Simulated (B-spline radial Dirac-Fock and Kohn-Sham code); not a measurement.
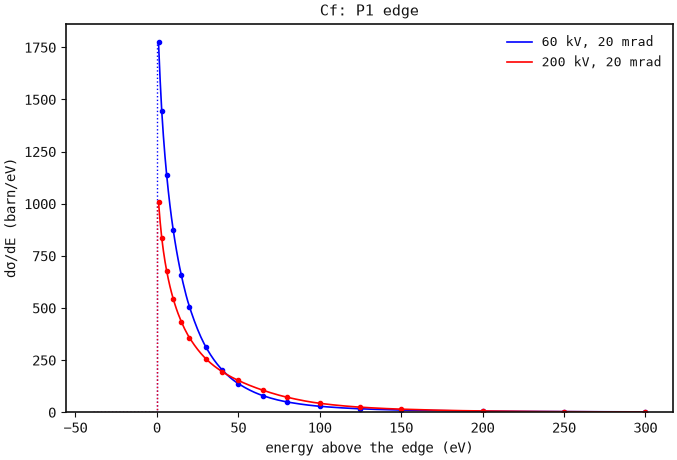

Fig. 1. Energy-differential cross section of an inner-shell edge in electron energy loss, for the beam voltage and collection angle in the key. It refers to neutral californium, P1 (6s) edge at 60.3 eV (a computed orbital energy). The calculation used the first Born approximation on oscillator strengths in a Dirac–Hartree–Slater potential with a Latter tail, continuum alone (no white lines or fine structure) (a B-spline radial code).

The spectrum shows a saw-tooth edge that is largest at threshold: 1800 b/eV just above threshold, 1800 b/eV at most and 2.2 b/eV 300 eV higher, for 60 kV, 20 mrad. Integrated over the first 100 eV that is 31100 b. For 200 kV, 20 mrad the peak is 1000 b/eV.
